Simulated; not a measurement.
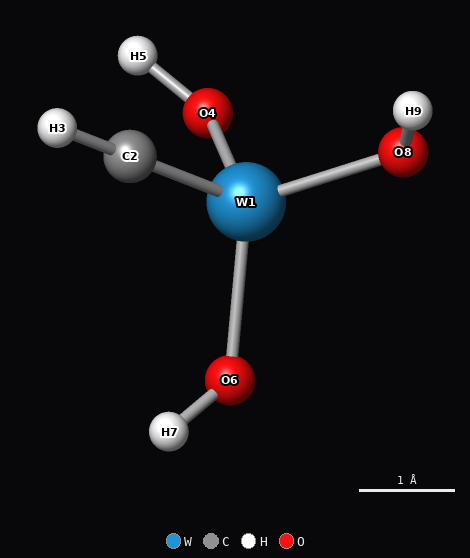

Fig. 1: The structure as given in the input (ball-and-stick view, seen at a tilt; atoms are numbered from 1 in the order of the input). Sticks mark near contacts. Bond lengths as drawn: C–H 1.09 Å, C–W 1.75 Å, H–O 0.96 Å and O–W 1.89 Å.

**Two runs on CH$_{4}$O$_{3}$W**

System: CH$_{4}$O$_{3}$W (W(CH)(OH)3).
Method of run A: RKS PBE-D4/def2-TZVP.

The geometry comes from this level: PBE0-D4/def2-SVP. Text and figures count atoms from 1; the logs count them from 0 in places.

**Input file, run A**
```yaml
crystal:
  periodic: [false, false, false]
  atoms:
    - {symbol: W, position_ang: [-0.005919, -0.001585, -0.370851]}
    - {symbol: C, position_ang: [0.021856, 0.005803, 1.374258]}
    - {symbol: H, position_ang: [0.039259, 0.010453, 2.466862]}
    - {symbol: O, position_ang: [1.756397, 0.431239, -0.913764]}
    - {symbol: H, position_ang: [2.487734, 0.611173, -0.315291]}
    - {symbol: O, position_ang: [-1.276045, 1.312379, -0.869052]}
    - {symbol: H, position_ang: [-1.780446, 1.851194, -0.252075]}
    - {symbol: O, position_ang: [-0.522589, -1.754665, -0.868407]}
    - {symbol: H, position_ang: [-0.720236, -2.465989, -0.251680]}
basis:
  gaussian: {orbitals: def2-TZVP, initial_orbitals: start.molden}
hamiltonian: {xc: pbe, dispersion: d4}
scf: {omitted_lower_state_checks: [starts]}
output: {orbitals: {seedname: orbitals}}
```

Command:
```bash
dft run in.yaml --threads 4 --pin off --events-out ev --progress --plain --max-ram 3916MiB
```

Hardware: 4 threads of Intel Xeon, 63 GiB of memory available, shared host.

**Output (run A)**
```
Functional definition: PBE
  parameter kappa = 0.804
  parameter beta = 0.06672455060314922
  exchange = pbe_x(kappa = kappa, mu = beta*pi^2/3)
  correlation = pbe_c(beta = beta)
these checks for a lower state are left out or cut short: starts
1133 factors; their error is unknown
mean field evaluation 1: about -9068.3878 eV, gradient 1.0e1 eV
mean field evaluation 2: about -9068.5491 eV, gradient 1.6e-1 eV
mean field evaluation 4: about -9068.5351 eV, gradient 3.6e-4 eV
mean field -9068.53505930 eV, -333.2625165555 hartree, gradient 1.2e-5 eV, S^2 0.000000; 0 other end points of the search recorded, 0 dependent functions left out
reference -9068.53509959 eV, -333.2625180360 hartree; 24, 24 occupied and 164, 164 virtual orbitals, 1133 factors
Total energy: -9068.73029122 eV, -333.2696911963 hartree
Checks for a lower state left out: starts
```

For run B the input was changed thus:
```diff
-  gaussian: {orbitals: def2-TZVP, initial_orbitals: start.molden}
+  gaussian: {orbitals: def2-SVP, initial_orbitals: start.molden}
```

Predict how the results change.

The total energy of run B is 212.3 kcal/mol higher, which measures the change of settings and not a stability. The LUMO goes from −1.30 to −1.13 eV. The basis functions go from 188 to 108.

**Output (run B)**
```
Functional definition: PBE
  parameter kappa = 0.804
  parameter beta = 0.06672455060314922
  exchange = pbe_x(kappa = kappa, mu = beta*pi^2/3)
  correlation = pbe_c(beta = beta)
these checks for a lower state are left out or cut short: starts
1126 factors; their error is unknown
mean field evaluation 1: about -9058.8039 eV, gradient 3.0e1 eV
mean field evaluation 2: about -9059.3705 eV, gradient 7.9e-1 eV
mean field evaluation 4: about -9059.3305 eV, gradient 1.6e-1 eV
mean field -9059.33050239 eV, -332.9242553280 hartree, gradient 3.9e-5 eV, S^2 0.000000; 0 other end points of the search recorded, 0 dependent functions left out
reference -9059.33057011 eV, -332.9242578169 hartree; 24, 24 occupied and 84, 84 virtual orbitals, 1126 factors
Total energy: -9059.52576175 eV, -332.9314309773 hartree
Checks for a lower state left out: starts
```

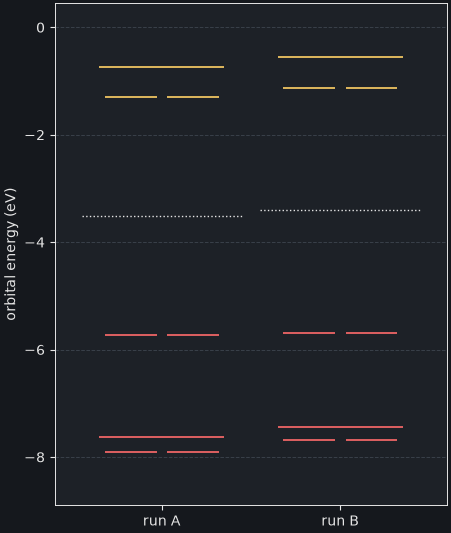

Fig. 2: The five highest filled and three lowest empty orbital energies of the two runs; the dotted lines part filled from empty levels. The HOMO–LUMO gap is 4.43 eV in run A and 4.56 eV in run B.

**The two runs side by side**

```csv
quantity,run A,run B
outcome,converged,converged
total energy (hartree),−333.269691,−332.931431
HOMO (eV),−5.73,−5.69
LUMO (eV),−1.30,−1.13
basis functions,188,108
```

Wall times with 9 atoms in the input: PBE-D4/def2-SVP single point, 0.5 s; PBE-D4/def2-TZVP single point, 0.85 s. They ran on 4 threads of Intel Xeon 6975P-C. Each time covers all that its run computed. The machines were shared, and the program was a development build.
